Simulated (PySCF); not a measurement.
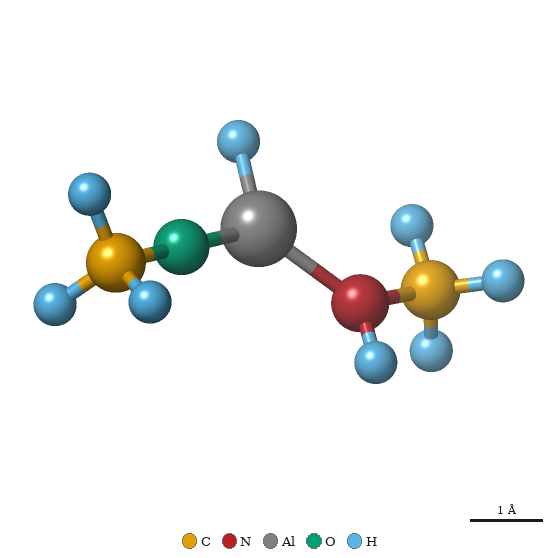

A ball-and-stick model of a molecule. Every bond is drawn as one stick, whatever its order.

The geometry was computed by an optimisation with GFN2-xTB. No frequency run is at hand to confirm it as a minimum.

Count the atoms of each element.

C₂H₈AlNO, 13 atoms: 2 carbon, 8 hydrogen, 1 aluminium, 1 nitrogen and 1 oxygen.

Which point group does it belong to?

C1.

The parts below concern this one geometry. Atoms keep their numbers from picture to picture.

### Shape

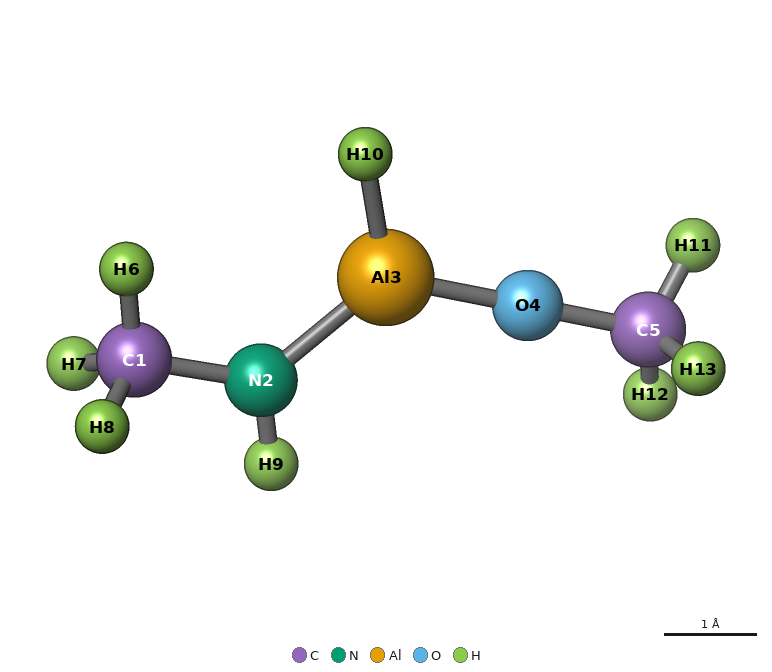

Atoms carry their numbers in the input. No frequency run is at hand to confirm it as a minimum.

How are the neighbours of atom 2 arranged?

N2 has 3 neighbours (C1 at 1.46, Al3 at 1.79, H9 at 1.02 Å); the arrangement is trigonal planar.

How are the neighbours of atom 4 arranged?

O4 has 2 neighbours (Al3 at 1.65, C5 at 1.40 Å); the arrangement is linear.

Describe the coordination of atom 1.

C1 has 4 neighbours (N2 at 1.46, H6 at 1.09, H7 at 1.09, H8 at 1.10 Å); the arrangement is tetrahedral.

How are the neighbours of atom 5 arranged?

C5 has 4 neighbours (O4 at 1.40, H11 at 1.09, H12 at 1.09, H13 at 1.09 Å); the arrangement is tetrahedral.

What is the dihedral angle C1–N2–Al3–O4?

180° in size, that is anti.

### Excitation

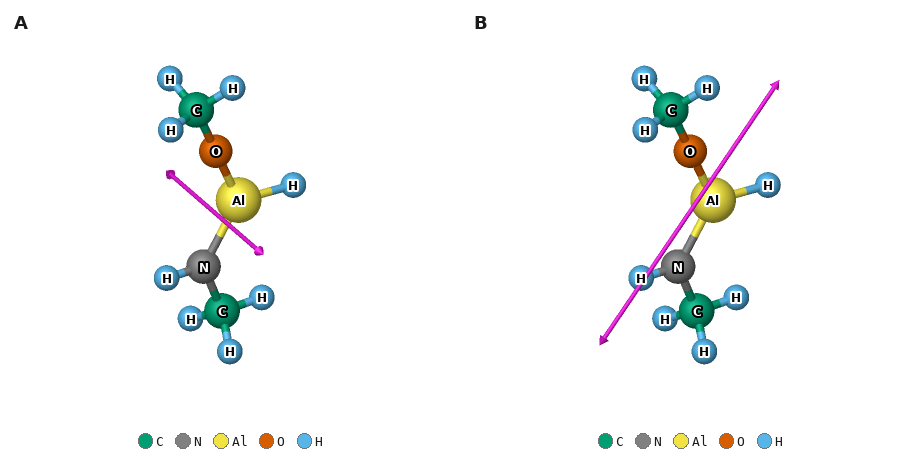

The double arrows show the directions of two transition dipoles from the ground state (lengths mean nothing). No frequency run is at hand to confirm it as a minimum. Level of theory: TDDFT PBE0/def2-SVPD, vertical, gas phase, core orbitals frozen in the response (PySCF 2.14.0).

One belongs to singlet state 1 and one to singlet state 5. Which is which?

A: state 1, 5.51 eV (225 nm), oscillator strength 0.027, mainly HOMO → LUMO (weight 0.94).
B: state 5, 6.78 eV (183 nm), oscillator strength 0.019, mainly HOMO−1 → LUMO (weight 0.91).

### NMR shielding

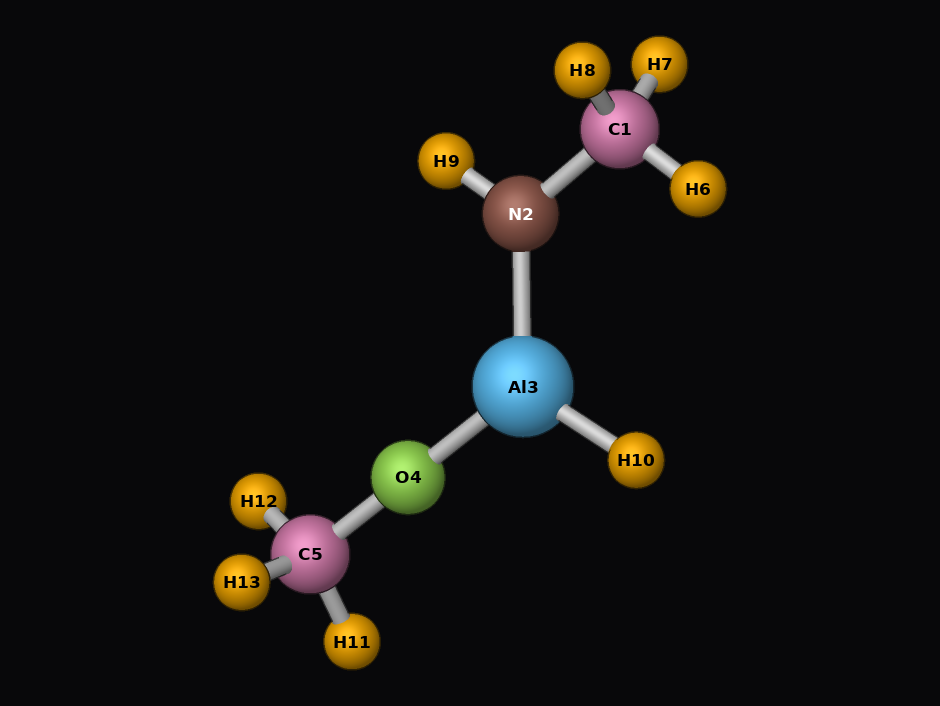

No frequency run is at hand to confirm it as a minimum. Properties computed with GIAO PBE0/pcSseg-1 NMR shielding, non-relativistic, gas phase (PySCF 2.14.0). Principal shieldings σ11 ≤ σ22 ≤ σ33, span Ω = σ33 − σ11, skew κ = 3(σiso − σ22)/Ω.

Which C atom has the most anisotropic shielding?

C5, with a span of 82 ppm.

Give the shielding tensors of the C atoms.

```csv
atom,σ11,σ22,σ33,σiso,Ω,κ
C1,128.2,153.9,184.6,155.6,56.4,0.09
C5,102.6,104.8,184.3,130.6,81.7,0.95
```

Shieldings and span in ppm.

### Quadrupole coupling

No frequency run is at hand to confirm it as a minimum. Electric field gradients from the ground-state density, PBE0/pcSseg-1 (PySCF 2.14.0), non-relativistic apart from any core potentials.

Give the largest field-gradient component, the quadrupole coupling constant and the asymmetry for 14N at N2 (Q = 20.44 mb), 27Al at Al3 (Q = 146.6 mb), 17O at O4 (Q = −25.6 mb).

```json
{"atom": "N2", "V_zz (a.u.)": "−0.901", "e²qQ/h (MHz)": "−4.33", "η": "0.63"}
{"atom": "Al3", "V_zz (a.u.)": "0.980", "e²qQ/h (MHz)": "33.8", "η": "0.32"}
{"atom": "O4", "V_zz (a.u.)": "1.807", "e²qQ/h (MHz)": "−10.87", "η": "0.15"}
```

### Polarisability

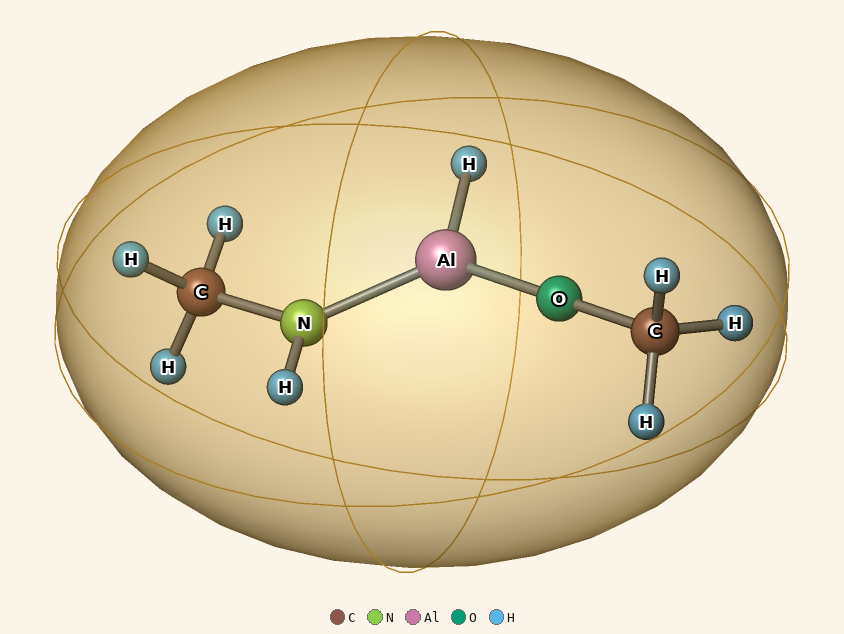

The ellipsoid shows the static dipole polarisability: its half-axes are proportional to the principal values. No frequency run is at hand to confirm it as a minimum. Method: PBE0/def2-SVPD (PySCF 2.14.0).

How large and how anisotropic is the polarisability?

Principal values 54.0, 58.8, 80.7 bohr³; mean 64.5 bohr³ (9.56 Å³); anisotropy 24.6 bohr³, so the longest axis is 1.49 times the shortest.

The geometry is semi-empirical. Around Al such bond lengths and angles can be off by a tenth of an ångström or more and by several degrees, and values that hang on the shape move with them.

Wall time of the runs with 13 atoms in the input: PBE0/pcSseg-1 NMR shielding, 22 s; TDDFT PBE0/def2-SVPD, 26 s. They ran on one thread of Intel Xeon at 2.7 GHz. Each time covers all that its run computed. The hosts were shared, so the times are rough.
